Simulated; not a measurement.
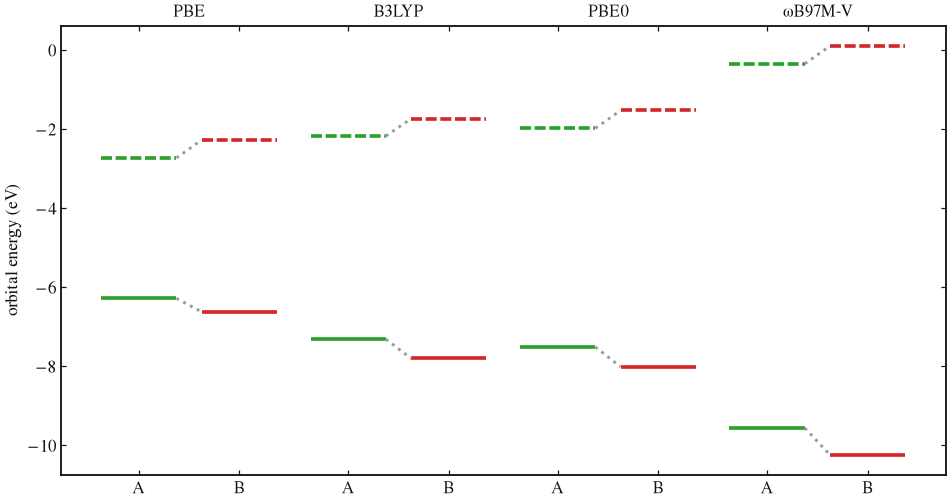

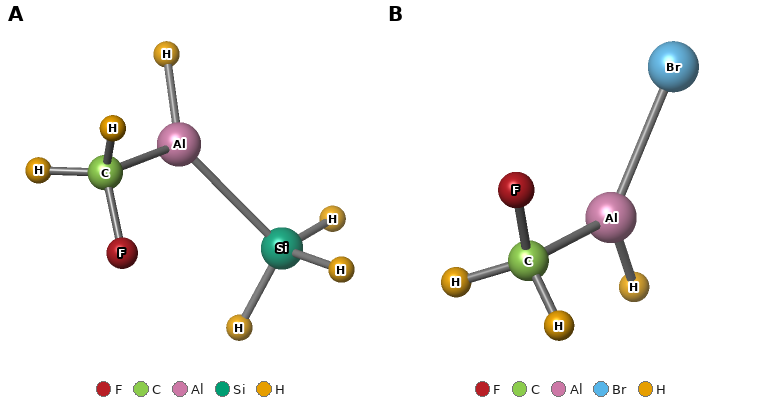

One change: A, CH₆AlFSi (SMILES F[CH2][AlH][SiH3]), becomes B, CH₃AlBrF (SMILES F[CH2][AlH][Br]). SiH₃ on Al is replaced by Br. HOMO (solid) and LUMO (dashed) computed in def2-TZVPP at PBE0-D4/def2-TZVP geometries, both minima by their frequencies, gas phase. Empty levels above zero depend strongly on the basis.

> What does the change do to HOMO and LUMO?

PBE: the HOMO falls by 0.34 eV, the LUMO rises by 0.46 eV, and the separation goes from 3.55 to 4.35 eV. B3LYP: the HOMO falls by 0.49 eV, the LUMO rises by 0.44 eV, and the separation goes from 5.14 to 6.06 eV. PBE0: the HOMO falls by 0.50 eV, the LUMO rises by 0.45 eV, and the separation goes from 5.53 to 6.48 eV. ωB97M-V: the HOMO falls by 0.68 eV, the LUMO rises by 0.45 eV, and the separation goes from 9.22 to 10.34 eV.

> Do the functionals agree on the effect?

They agree on the direction for both levels; the HOMO shift lies between −0.68 and −0.34 eV and the LUMO shift between 0.44 and 0.46 eV, while the separations themselves differ by up to 6.0 eV between functionals.

Note: one conformer of each flexible molecule.
